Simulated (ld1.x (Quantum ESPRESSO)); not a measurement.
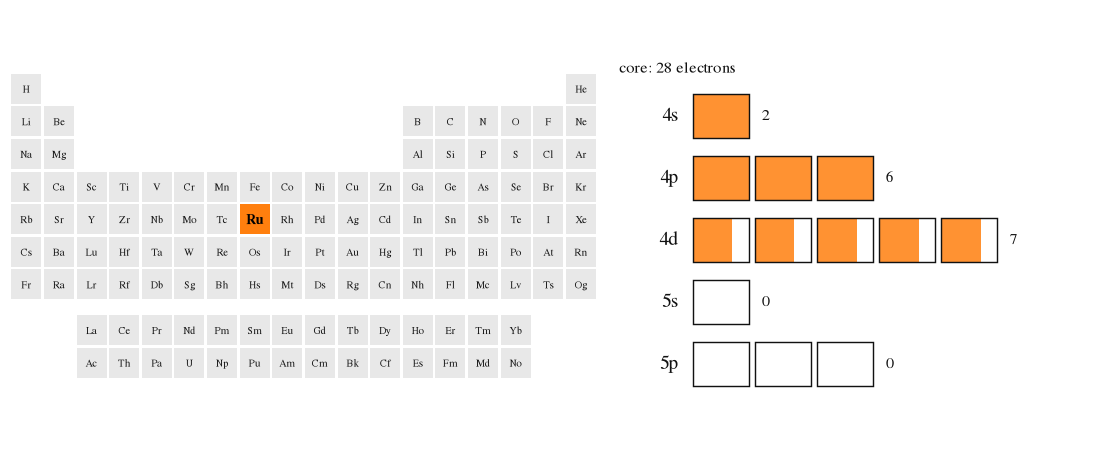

Left, the place of ruthenium in the periodic table; right, the valence shells of the reference configuration: a box for each of the 2l + 1 orbitals, shaded by the share of the shell that is filled, with the electron count at the right.

Run report: Ru, pseudopotential generation (part 1 of 2)

System: ruthenium (Ru, Z = 44), core [Ar] 3d10, reference valence 4s2 4p6 4d7 5s0 5p0 (an ion of charge +1), valence charge 16.
Method: PAW potential, LDA (PZ), non-relativistic, made with ld1.x (Quantum ESPRESSO) 7.5.

## Input
```
 &input
   title='Ru', zed=44., rel=0, dft='PZ', iswitch=3,
   config='[Kr] 4d7 5s0 5p0',
   nld=3, rlderiv=1.95, eminld=-8.0, emaxld=5.0, deld=0.04
 /
 &inputp
   pseudotype=3, lpaw=.true., tm=.true., lloc=-1, rcloc=1.75,
   nlcc=.true., new_core_ps=.true., rcore=1.40,
   which_augfun='GAUSS', rmatch_augfun=1.15,
   file_pseudopw='Ru.UPF', file_wfcaegen='ae.wfc', file_wfcncgen='nc.wfc', file_beta='beta', file_chi='chi', file_wfcusgen='us.wfc'
 /
6
4S  1  0   2.00   0.00  1.35  1.80  0.0
5S  2  0   0.00   0.00  1.35  1.80  0.0
4P  2  1   6.00   0.00  1.50  1.80  0.0
5P  3  1   0.00   0.00  1.50  1.80  0.0
4D  3  2   7.00   0.00  1.10  1.50  0.0
4D  3  2   0.00  -0.85  1.10  1.50  0.0
 &test
   configts(1)='4s2 4p6 4d7 5s0 5p0'
 /
```

## Input of the test run
```
 &input
   title='Ru', zed=44., rel=0, dft='PZ', iswitch=2,
   config='[Kr] 4d7 5s0 5p0'
 /
 &test
   file_pseudo='Ru.UPF', nconf=10,
   configts(1)='4s2 4p6 4d7 5s0 5p0',
   configts(2)='4s2 4p6 4d7 5s1 5p0',
   configts(3)='4s2 4p6 4d6 5s0 5p0',
   configts(4)='4s2 4p6 4d5 5s0 5p0',
   configts(5)='4s2 4p6 4d6 5s1 5p0',
   configts(6)='4s2 4p6 4d7.5 5s0.5 5p0',
   configts(7)='4s2 4p6 4d7 5s0 5p1',
   configts(8)='4s1 4p6 4d7 5s1 5p0',
   configts(9)='4s2 4p6 4d7 5s0 5p0', lsdts(9)=1,
   configts(10)='4s2 4p6 4d7 5s1 5p0', lsdts(10)=1
 /
```

Launched with:
```bash
ld1.x < Ru.in > Ru.out
```

## The program's output
```
     Program LD1 v.7.5
     --------------------------- All-electron run ----------------------------

     Ru

     atomic number is 44.00
     dft =PZ   lsd =0 sic =0 latt =0  beta=0.20 tr2=1.0E-14
     Exchange-correlation= PZ
                           (   1   1   0   0   0   0   0)
     mesh =1233 r(mesh) = 101.06970 a.u. xmin = -7.00 dx = 0.01250
     1 Ry =  13.60569312 eV

     n l     nl                  e(Ry)          e(Ha)          e(eV)
     1 0     1S 1( 2.00)     -1566.3762      -783.1881    -21311.6336
     2 0     2S 1( 2.00)      -221.6030      -110.8015     -3015.0625
     2 1     2P 1( 6.00)      -205.1988      -102.5994     -2791.8722
     3 0     3S 1( 2.00)       -39.2660       -19.6330      -534.2410
     3 1     3P 1( 6.00)       -32.8230       -16.4115      -446.5798
     4 0     4S 1( 2.00)        -5.7947        -2.8973       -78.8406
     4 1     4P 1( 6.00)        -3.8747        -1.9373       -52.7176
     3 2     3D 1(10.00)       -20.9233       -10.4616      -284.6758
     4 2     4D 1( 7.00)        -0.9540        -0.4770       -12.9802
     5 0     5S 1( 0.00)        -0.7521        -0.3760       -10.2327
     5 1     5P 1( 0.00)        -0.4489        -0.2244        -6.1075

     final scf error:  9.1E-15 reached in  33 iterations

     Etot =   -8877.398257 Ry,   -4438.699129 Ha, -120783.156417 eV

     Ekin =    8871.585390 Ry,    4435.792695 Ha,  120704.068329 eV
     Encl =  -21122.658041 Ry,  -10561.329021 Ha, -287388.403249 eV
     Eh   =    3626.299477 Ry,    1813.149738 Ha,   49338.317853 eV
     Exc  =    -252.625083 Ry,    -126.312541 Ha,   -3437.139350 eV

     normalization and overlap integrals

     s(1S/1S) =  1.000000  <r> =   0.0347  <r2> =    0.0016  r(max) =   0.0230
     s(2S/2S) =  1.000000  <r> =   0.1510  <r2> =    0.0268  r(max) =   0.1276
     s(2P/2P) =  1.000000  <r> =   0.1292  <r2> =    0.0203  r(max) =   0.1006
     s(3S/3S) =  1.000000  <r> =   0.4157  <r2> =    0.1976  r(max) =   0.3737
     s(3P/3P) =  1.000000  <r> =   0.4089  <r2> =    0.1942  r(max) =   0.3600
     s(4S/4S) =  1.000000  <r> =   1.0479  <r2> =    1.2461  r(max) =   0.9425
     s(4P/4P) =  1.000000  <r> =   1.1407  <r2> =    1.4947  r(max) =   0.9909
     s(3D/3D) =  1.000000  <r> =   0.3839  <r2> =    0.1763  r(max) =   0.3022
     s(4D/4D) =  1.000000  <r> =   1.6273  <r2> =    3.2426  r(max) =   1.2102
     s(5S/5S) =  1.000000  <r> =   3.1078  <r2> =   10.9465  r(max) =   2.6600
     s(5P/5P) =  1.000000  <r> =   3.8983  <r2> =   17.3582  r(max) =   3.2897

     ------------------------ End of All-electron run ------------------------

     --------------------- Generating PAW atomic setup --------------------

      Generating local potential from pseudized AE potential:
      Matching radius rcloc =   1.7500

      Local pseudo, rcloc= 1.761 Estimated cut-off energy=     7.85 Ry

      Computing core charge for nlcc:

       r > 1.41 : true rho core
      Core charge pseudized with two Bessel functions
      Integrated core pseudo-charge :   0.27
      Wfc-us  4S rcutus= 1.805  Estimated cut-off energy=    17.12 Ry
      Wfc-us  5S rcutus= 1.805  Estimated cut-off energy=    34.89 Ry
      Wfc-us  4P rcutus= 1.805  Estimated cut-off energy=    26.10 Ry
      Wfc-us  5P rcutus= 1.805  Estimated cut-off energy=    48.34 Ry
      Wfc-us  4D rcutus= 1.516  Estimated cut-off energy=    49.40 Ry
      Wfc-us  4D rcutus= 1.516  Estimated cut-off energy=    49.67 Ry

     Required augmentation: GAUSS   radius:    1.150000
     Message from routine us2paw:
     GAUSS augmentation functions are ususally harder than BESSEL; use BESSEL instead unless you have discontinuity in local potential

     Estimated PAW energy = -415.202265 Ryd

     The PAW screened D coefficients
     4.04865     3.40777     0.00000     0.00000     0.00000     0.00000
     3.40777     1.76513     0.00000     0.00000     0.00000     0.00000
     0.00000     0.00000    -1.04303     0.37630     0.00000     0.00000
     0.00000     0.00000     0.37630     0.00805     0.00000     0.00000
     0.00000     0.00000     0.00000     0.00000    -0.83465    -0.58019
     0.00000     0.00000     0.00000     0.00000    -0.58019    -0.40326

     The PAW descreened D coefficients (US)
    -0.04255    -1.19366     0.00000     0.00000     0.00000     0.00000
    -1.19366    -1.42073     0.00000     0.00000     0.00000     0.00000
     0.00000     0.00000     1.10308    -1.26270     0.00000     0.00000
     0.00000     0.00000    -1.26270    -1.42455     0.00000     0.00000
     0.00000     0.00000     0.00000     0.00000    -0.39769    -0.27012
     0.00000     0.00000     0.00000     0.00000    -0.27012    -0.18332

     ------------------- End of pseudopotential generation -------------------

     --------------------------- All-electron run ----------------------------

     Ru

     atomic number is 44.00
     dft = SLA  PZ   NOGX NOGC   lsd =0 sic =0 latt =0  beta=0.20 tr2=1.0E-14
     Exchange-correlation=  SLA  PZ   NOGX NOGC
                           (   1   1   0   0   0   0   0)
     mesh =1233 r(mesh) = 101.06970 a.u. xmin = -7.00 dx = 0.01250
     1 Ry =  13.60569312 eV

     n l     nl                  e(Ry)          e(Ha)          e(eV)
     1 0     1S 1( 2.00)     -1566.3762      -783.1881    -21311.6336
     2 0     2S 1( 2.00)      -221.6030      -110.8015     -3015.0625
     2 1     2P 1( 6.00)      -205.1988      -102.5994     -2791.8722
     3 0     3S 1( 2.00)       -39.2660       -19.6330      -534.2410
     3 1     3P 1( 6.00)       -32.8230       -16.4115      -446.5798
     4 0     4S 1( 2.00)        -5.7947        -2.8973       -78.8406
     4 1     4P 1( 6.00)        -3.8747        -1.9373       -52.7176
     3 2     3D 1(10.00)       -20.9233       -10.4616      -284.6758
     4 2     4D 1( 7.00)        -0.9540        -0.4770       -12.9802
     5 0     5S 1( 0.00)        -0.7521        -0.3760       -10.2327
     5 1     5P 1( 0.00)        -0.4489        -0.2244        -6.1075

     final scf error:  9.1E-15 reached in  33 iterations

     Etot =   -8877.398257 Ry,   -4438.699129 Ha, -120783.156417 eV

     Ekin =    8871.585390 Ry,    4435.792695 Ha,  120704.068329 eV
     Encl =  -21122.658041 Ry,  -10561.329021 Ha, -287388.403249 eV
     Eh   =    3626.299477 Ry,    1813.149738 Ha,   49338.317853 eV
     Exc  =    -252.625083 Ry,    -126.312541 Ha,   -3437.139350 eV

     normalization and overlap integrals

     s(1S/1S) =  1.000000  <r> =   0.0347  <r2> =    0.0016  r(max) =   0.0230
     s(2S/2S) =  1.000000  <r> =   0.1510  <r2> =    0.0268  r(max) =   0.1276
     s(2P/2P) =  1.000000  <r> =   0.1292  <r2> =    0.0203  r(max) =   0.1006
     s(3S/3S) =  1.000000  <r> =   0.4157  <r2> =    0.1976  r(max) =   0.3737
     s(3P/3P) =  1.000000  <r> =   0.4089  <r2> =    0.1942  r(max) =   0.3600
     s(4S/4S) =  1.000000  <r> =   1.0479  <r2> =    1.2461  r(max) =   0.9425
     s(4P/4P) =  1.000000  <r> =   1.1407  <r2> =    1.4947  r(max) =   0.9909
     s(3D/3D) =  1.000000  <r> =   0.3839  <r2> =    0.1763  r(max) =   0.3022
     s(4D/4D) =  1.000000  <r> =   1.6273  <r2> =    3.2426  r(max) =   1.2102
     s(5S/5S) =  1.000000  <r> =   3.1078  <r2> =   10.9465  r(max) =   2.6600
     s(5P/5P) =  1.000000  <r> =   3.8983  <r2> =   17.3582  r(max) =   3.2897

     ------------------------ End of All-electron run ------------------------

     Computing logarithmic derivative in   1.95831
     Computing logarithmic derivative in   1.95831
     Computing the partial wave expansion
     R is outside the sphere for l=    0 j= 0.00
     R is outside the sphere for l=    0 j= 0.00
     R is outside the sphere for l=    1 j= 0.00
     R is outside the sphere for l=    1 j= 0.00
     R is outside the sphere for l=    2 j= 0.00
     R is outside the sphere for l=    2 j= 0.00

     ---------------------- Testing the pseudopotential ----------------------

     Ru

     atomic number is 44.00   valence charge is 16.00
     dft = SLA  PZ   NOGX NOGC   lsd =0 sic =0 latt =0  beta=0.20 tr2=1.0E-14
     mesh =1233 r(mesh) = 101.06970 xmin = -7.00 dx = 0.01250

     n l     nl             e AE (Ry)        e PS (Ry)    De AE-PS (Ry)
     1 0     4S   1( 2.00)       -5.79468       -5.79468        0.00000
     2 1     4P   1( 6.00)       -3.87467       -3.87467        0.00000
     3 2     4D   1( 7.00)       -0.95403       -0.95403        0.00000
     2 0     5S   1( 0.00)       -0.75209       -0.75209        0.00000
     3 1     5P   1( 0.00)       -0.44889       -0.44889        0.00000

     eps = 6.0E-21  iter =  1

     Etot =   -8877.398257 Ry,   -4438.699129 Ha, -120783.156417 eV
     Etotps =  -415.202265 Ry,    -207.601132 Ha,   -5649.114597 eV

     Ekin =     257.701361 Ry,     128.850680 Ha,    3506.205632 eV
     Encl =    -572.707362 Ry,    -286.353681 Ha,   -7792.080611 eV
     Ehrt =     152.428819 Ry,      76.214409 Ha,    2073.899732 eV
     Ecxc =    -252.625083 Ry,    -126.312541 Ha,   -3437.139350 eV
     (Ecc =      -0.183321 Ry,      -0.091660 Ha,      -2.494206 eV)

     ---------------------- End of pseudopotential test ----------------------
```

## Output of the test run (extracts)
```
     ---------------------- Testing the pseudopotential ----------------------

     Ru

     atomic number is 44.00   valence charge is 16.00
     dft =SLA  PZ   NOGX NOGC   lsd =0 sic =0 latt =0  beta=0.20 tr2=1.0E-14
     mesh =1233 r(mesh) = 101.06970 xmin = -7.00 dx = 0.01250

     n l     nl             e AE (Ry)        e PS (Ry)    De AE-PS (Ry)
     1 0     4S   1( 2.00)       -5.79468       -5.79468        0.00000
     2 1     4P   1( 6.00)       -3.87467       -3.87467        0.00000
     3 2     4D   1( 7.00)       -0.95403       -0.95403        0.00000
     2 0     5S   1( 0.00)       -0.75209       -0.75209        0.00000
     3 1     5P   1( 0.00)       -0.44889       -0.44889        0.00000

     eps = 1.6E-20  iter =  1

     Etot =   -8877.398257 Ry,   -4438.699129 Ha, -120783.156417 eV
     Etotps =  -415.202265 Ry,    -207.601132 Ha,   -5649.114597 eV

     Ekin =     257.701361 Ry,     128.850680 Ha,    3506.205632 eV
     Encl =    -572.707362 Ry,    -286.353681 Ha,   -7792.080611 eV
     Ehrt =     152.428819 Ry,      76.214409 Ha,    2073.899732 eV
     Ecxc =    -252.625083 Ry,    -126.312541 Ha,   -3437.139350 eV
     (Ecc =      -0.183321 Ry,      -0.091660 Ha,      -2.494206 eV)

     ---------------------- End of pseudopotential test ----------------------

     ---------------------- Testing the pseudopotential ----------------------

     Ru

     atomic number is 44.00   valence charge is 16.00
     dft =SLA  PZ   NOGX NOGC   lsd =0 sic =0 latt =0  beta=0.20 tr2=1.0E-14
     mesh =1233 r(mesh) = 101.06970 xmin = -7.00 dx = 0.01250

     n l     nl             e AE (Ry)        e PS (Ry)    De AE-PS (Ry)
     1 0     4S   1( 2.00)       -5.25645       -5.25648        0.00002
     2 1     4P   1( 6.00)       -3.33480       -3.33482        0.00001
     3 2     4D   1( 7.00)       -0.42068       -0.42067       -0.00000
     2 0     5S   1( 1.00)       -0.30629       -0.30629       -0.00000
     3 1     5P   1( 0.00)       -0.07642       -0.07648        0.00006

     eps = 3.6E-15  iter = 14

     Etot =   -8877.923405 Ry,   -4438.961703 Ha, -120790.301420 eV
     Etotps =  -415.727412 Ry,    -207.863706 Ha,   -5656.259589 eV
     dEtot_ae =      -0.525148 Ry
     dEtot_ps =      -0.525147 Ry,   Delta E=      -0.000001 Ry

     Ekin =     258.140070 Ry,     129.070035 Ha,    3512.174581 eV
     Encl =    -581.719613 Ry,    -290.859807 Ha,   -7914.698543 eV
     Ehrt =     160.788166 Ry,      80.394083 Ha,    2187.634445 eV
     Ecxc =    -252.936035 Ry,    -126.468017 Ha,   -3441.370071 eV
     (Ecc =      -0.183321 Ry,      -0.091660 Ha,      -2.494206 eV)

     ---------------------- End of pseudopotential test ----------------------

     ---------------------- Testing the pseudopotential ----------------------

     Ru

     atomic number is 44.00   valence charge is 16.00
     dft =SLA  PZ   NOGX NOGC   lsd =0 sic =0 latt =0  beta=0.20 tr2=1.0E-14
     mesh =1233 r(mesh) = 101.06970 xmin = -7.00 dx = 0.01250

     n l     nl             e AE (Ry)        e PS (Ry)    De AE-PS (Ry)
     1 0     4S   1( 2.00)       -6.73502       -6.73509        0.00007
     2 1     4P   1( 6.00)       -4.80384       -4.80419        0.00034
     3 2     4D   1( 6.00)       -1.81505       -1.81483       -0.00022
     2 0     5S   1( 0.00)       -1.37099       -1.37092       -0.00007
     3 1     5P   1( 0.00)       -0.98477       -0.98700        0.00223

     eps = 5.2E-15  iter = 10

     Etot =   -8876.024831 Ry,   -4438.012415 Ha, -120764.469996 eV
     Etotps =  -413.828941 Ry,    -206.914470 Ha,   -5630.429573 eV
     dEtot_ae =       1.373427 Ry
     dEtot_ps =       1.373324 Ry,   Delta E=       0.000103 Ry

     Ekin =     256.472175 Ry,     128.236088 Ha,    3489.481708 eV
     Encl =    -557.651642 Ry,    -278.825821 Ha,   -7587.237110 eV
     Ehrt =     139.125680 Ry,      69.562840 Ha,    1892.901312 eV
     Ecxc =    -251.775154 Ry,    -125.887577 Ha,   -3425.575483 eV
     (Ecc =      -0.183321 Ry,      -0.091660 Ha,      -2.494206 eV)

     ---------------------- End of pseudopotential test ----------------------

     ---------------------- Testing the pseudopotential ----------------------

     Ru

     atomic number is 44.00   valence charge is 16.00
     dft =SLA  PZ   NOGX NOGC   lsd =0 sic =0 latt =0  beta=0.20 tr2=1.0E-14
     mesh =1233 r(mesh) = 101.06970 xmin = -7.00 dx = 0.01250

     n l     nl             e AE (Ry)        e PS (Ry)    De AE-PS (Ry)
     1 0     4S   1( 2.00)       -7.80642       -7.80706        0.00065
     2 1     4P   1( 6.00)       -5.85900       -5.86009        0.00108
     3 2     4D   1( 5.00)       -2.79398       -2.79374       -0.00024
     2 0     5S   1( 0.00)       -2.06928       -2.06901       -0.00026
     3 1     5P   1( 0.00)       -1.60938       -1.63118        0.02180  !

     eps = 2.4E-15  iter = 17

     Etot =   -8873.729065 Ry,   -4436.864533 Ha, -120733.234520 eV
     Etotps =  -411.533441 Ry,    -205.766720 Ha,   -5599.197705 eV
     dEtot_ae =       3.669192 Ry
     dEtot_ps =       3.668824 Ry,   Delta E=       0.000368 Ry

     Ekin =     253.983767 Ry,     126.991884 Ha,    3455.625199 eV
     Encl =    -539.745090 Ry,    -269.872545 Ha,   -7343.606064 eV
     Ehrt =     124.962351 Ry,      62.481175 Ha,    1700.199399 eV
     Ecxc =    -250.734469 Ry,    -125.367234 Ha,   -3411.416239 eV
     (Ecc =      -0.183321 Ry,      -0.091660 Ha,      -2.494206 eV)

     ---------------------- End of pseudopotential test ----------------------

     ---------------------- Testing the pseudopotential ----------------------

     Ru

     atomic number is 44.00   valence charge is 16.00
     dft =SLA  PZ   NOGX NOGC   lsd =0 sic =0 latt =0  beta=0.20 tr2=1.0E-14
     mesh =1233 r(mesh) = 101.06970 xmin = -7.00 dx = 0.01250

     n l     nl             e AE (Ry)        e PS (Ry)    De AE-PS (Ry)
     1 0     4S   1( 2.00)       -6.08603       -6.08616        0.00013
     2 1     4P   1( 6.00)       -4.15518       -4.15551        0.00033
     3 2     4D   1( 6.00)       -1.18137       -1.18125       -0.00013
     2 0     5S   1( 1.00)       -0.85451       -0.85449       -0.00002
     3 1     5P   1( 0.00)       -0.52787       -0.52828        0.00042

     eps = 7.7E-15  iter = 10

     Etot =   -8877.136187 Ry,   -4438.568094 Ha, -120779.590777 eV
     Etotps =  -414.940254 Ry,    -207.470127 Ha,   -5645.549755 eV
     dEtot_ae =       0.262070 Ry
     dEtot_ps =       0.262011 Ry,   Delta E=       0.000059 Ry

     Ekin =     257.497974 Ry,     128.748987 Ha,    3503.438408 eV
     Encl =    -568.744991 Ry,    -284.372495 Ha,   -7738.169809 eV
     Ehrt =     148.493925 Ry,      74.246962 Ha,    2020.362767 eV
     Ecxc =    -252.187161 Ry,    -126.093580 Ha,   -3431.181122 eV
     (Ecc =      -0.183321 Ry,      -0.091660 Ha,      -2.494206 eV)

     ---------------------- End of pseudopotential test ----------------------

     ---------------------- Testing the pseudopotential ----------------------

     Ru

     atomic number is 44.00   valence charge is 16.00
     dft =SLA  PZ   NOGX NOGC   lsd =0 sic =0 latt =0  beta=0.20 tr2=1.0E-14
     mesh =1233 r(mesh) = 101.06970 xmin = -7.00 dx = 0.01250

     n l     nl             e AE (Ry)        e PS (Ry)    De AE-PS (Ry)
     1 0     4S   1( 2.00)       -5.14079       -5.14078       -0.00001
     2 1     4P   1( 6.00)       -3.22293       -3.22282       -0.00011
     3 2     4D   1( 7.50)       -0.33216       -0.33219        0.00003
     2 0     5S   1( 0.50)       -0.27147       -0.27146       -0.00001
     3 1     5P   1( 0.00)       -0.05718       -0.05735        0.00017

     eps = 8.6E-15  iter =  9

     Etot =   -8877.966878 Ry,   -4438.983439 Ha, -120790.892896 eV
     Etotps =  -415.770891 Ry,    -207.885446 Ha,   -5656.851155 eV
     dEtot_ae =      -0.568621 Ry
     dEtot_ps =      -0.568627 Ry,   Delta E=       0.000006 Ry

     Ekin =     258.102903 Ry,     129.051451 Ha,    3511.668892 eV
     Encl =    -583.190650 Ry,    -291.595325 Ha,   -7934.713013 eV
     Ehrt =     162.412147 Ry,      81.206074 Ha,    2209.729832 eV
     Ecxc =    -253.095291 Ry,    -126.547646 Ha,   -3443.536867 eV
     (Ecc =      -0.183321 Ry,      -0.091660 Ha,      -2.494206 eV)

     ---------------------- End of pseudopotential test ----------------------

     ---------------------- Testing the pseudopotential ----------------------

     Ru

     atomic number is 44.00   valence charge is 16.00
     dft =SLA  PZ   NOGX NOGC   lsd =0 sic =0 latt =0  beta=0.20 tr2=1.0E-14
     mesh =1233 r(mesh) = 101.06970 xmin = -7.00 dx = 0.01250

     n l     nl             e AE (Ry)        e PS (Ry)    De AE-PS (Ry)
     1 0     4S   1( 2.00)       -5.36684       -5.36704        0.00019
     2 1     4P   1( 6.00)       -3.44576       -3.44580        0.00004
     3 2     4D   1( 7.00)       -0.52721       -0.52739        0.00018
     2 0     5S   1( 0.00)       -0.37948       -0.37949        0.00000
     3 1     5P   1( 1.00)       -0.13522       -0.13529        0.00006

     eps = 2.9E-16  iter = 14

     Etot =   -8877.687155 Ry,   -4438.843577 Ha, -120787.087071 eV
     Etotps =  -415.491206 Ry,    -207.745603 Ha,   -5653.045842 eV
     dEtot_ae =      -0.288898 Ry
     dEtot_ps =      -0.288941 Ry,   Delta E=       0.000043 Ry

     Ekin =     257.841174 Ry,     128.920587 Ha,    3508.107890 eV
     Encl =    -579.560710 Ry,    -289.780355 Ha,   -7885.325168 eV
     Ehrt =     159.059615 Ry,      79.529807 Ha,    2164.116304 eV
     Ecxc =    -252.831284 Ry,    -126.415642 Ha,   -3439.944868 eV
     (Ecc =      -0.183321 Ry,      -0.091660 Ha,      -2.494206 eV)

     ---------------------- End of pseudopotential test ----------------------
```

(Continued in part 2.) Outcome of the run: generated, but the overlap operator is not positive, so unusable.

The calculation behind this took 1.6 s on one thread (processor not recorded).
